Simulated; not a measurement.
**BCl₂H₅OSi (built from SMILES OB(Cl)Cl.[SiH4]): search for a transition state**

Is there a first-order saddle for this four-centre ligand exchange, which should form B1–Si6, O2–H5 and break B1–O2, H5–Si6, and which two structures does it connect?

Program: an electronic-structure code, Gaussian basis. Level of theory: PBE0-D4, def2-SVP first, then def2-TZVP. These are calculated values, not measurements.

152 further runs of the same task are left out: 152 set aside as unsound or not needed. Runs told in other sessions of the task aren't counted.

## Step 1: Where the work starts

The guess: 10 atoms, charge 0, spin multiplicity 1.

Atoms are counted from 1 here; the program's logs count them from 0.

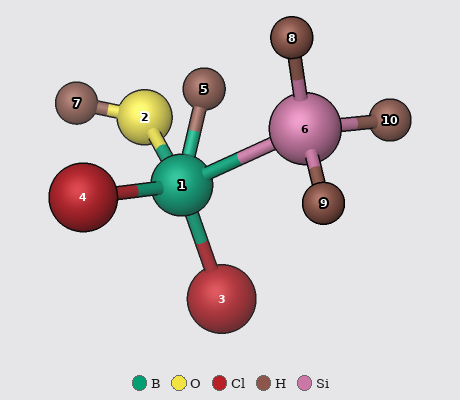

Start geometry, drawn with boron teal, oxygen yellow, chlorine red, hydrogen brown, silicon pink; atoms are numbered from 1 in the order of the file.

Geometry (Å):

```mol
BCl2H5OSi
  3D, bonds by distance, orders not assigned

 10  9  0  0  0  0  0  0  0  0999 V2000
   -0.5692    0.5662   -0.1391 B   0  0
    0.4309    1.7848   -0.3425 O   0  0
   -1.6097    0.4032   -1.6188 Cl  0  0
   -1.5176    0.8723    1.4048 Cl  0  0
    0.8132    0.6337    0.0497 H   0  0
    0.4237   -1.3231    0.0550 Si  0  0
    0.2714    2.4978    0.2894 H   0  0
    1.2944   -1.4932    1.2245 H   0  0
   -0.7003   -2.2373    0.2236 H   0  0
    1.1631   -1.7044   -1.1465 H   0  0
  1  2  8  0
  1  3  8  0
  1  4  8  0
  1  5  8  0
  1  6  8  0
  2  7  8  0
  6  8  8  0
  6  9  8  0
  6 10  8  0
M  END
```

Distances that are to change: B1–Si6 2.14 Å, O2–H5 1.27 Å, B1–O2 1.59 Å, H5–Si6 2.00 Å.

## Step 2: Constrained relaxation of the guess

hold/in.yaml

```yaml
crystal:
  periodic: [false, false, false]
  atoms:
    - {symbol: B, position_ang: [-0.569200, 0.566200, -0.139100]}
    - {symbol: O, position_ang: [0.430900, 1.784800, -0.342500]}
    - {symbol: Cl, position_ang: [-1.609700, 0.403200, -1.618800]}
    - {symbol: Cl, position_ang: [-1.517600, 0.872300, 1.404800]}
    - {symbol: H, position_ang: [0.813200, 0.633700, 0.049700]}
    - {symbol: Si, position_ang: [0.423700, -1.323100, 0.055000]}
    - {symbol: H, position_ang: [0.271400, 2.497800, 0.289400]}
    - {symbol: H, position_ang: [1.294400, -1.493200, 1.224500]}
    - {symbol: H, position_ang: [-0.700300, -2.237300, 0.223600]}
    - {symbol: H, position_ang: [1.163100, -1.704400, -1.146500]}
basis:
  gaussian: {orbitals: def2-SVP}
hamiltonian: {xc: pbe0, dispersion: d4}
relax: {f_tol: 0.04, max_steps: 150, escape_saddle: false, constraints: [{distance: [0, 5]}, {distance: [1, 4]}, {distance: [0, 1]}, {distance: [4, 5]}]}
```

Launch:

```console
> dft run in.yaml --threads 8 --pin off --events-out ev --progress --plain --max-ram 19148MiB
```

After this run come: Force constants to start from; Saddle search in the small basis; Saddle search in triple zeta; Vibrations at the point found; Relaxing after a step of 0.30 Å one way along the mode; Relaxing after a step of 0.30 Å the other way along the mode.

Before running it: what results should come out? Wanted: imaginary mode; barrier from the start side; barrier from the end side; energy of the step; pairs that change; zero-point energy at the saddle.

As calculated:

| quantity | value |
| --- | --- |
| imaginary mode | 1371i cm⁻¹ |
| barrier from the start side | 51.6 kcal/mol |
| barrier from the end side | 26.3 kcal/mol |
| energy of the step | +25.3 kcal/mol |
| pairs that change | B1–Si6 formed, O2–H5 formed, B1–O2 loosened, H5–Si6 broken |
| zero-point energy at the saddle | 1.423 eV |

What this shows: The point has a single imaginary mode (1371i cm⁻¹), as a transition state must. Going downhill both ways gives the intended start and end. A bond meant to break is only loosened at the end: the products stay bound as an adduct. At PBE0-D4/def2-TZVP the electronic barrier is 51.6 kcal/mol, about 87 kT at 298 K, and the step runs 25.3 kcal/mol uphill. The barrier is thin enough for tunnelling; the leading (Wigner) term alone is a factor of 2.8 at 298 K. A step off the saddle overshot and began above it in energy, so the link to its end is likely but not proven. Lower complexes than these ends may exist.

Timing: 160 of the runs behind this (inputs of 3 to 10 atoms) took 0.1 to 43 s of wall time each (median 0.66 s), on 8 threads of AMD EPYC 9R45. Among them: PBE0-D4/def2-SVP (5 runs, 10 atoms), 0.35 to 18 s each; PBE0-D4/def2-TZVP relaxation (4 runs, 3 to 7 atoms), 0.35 to 4 s each; PBE0-D4/def2-TZVP vibrational analysis (7 runs, 3 to 10 atoms), 0.25 to 43 s each; PBE0-D4/def2-TZVP (2 runs, 10 atoms), 29 to 30 s each. Each time covers all that its run computed. The hosts were shared with other jobs. The program was a development build.
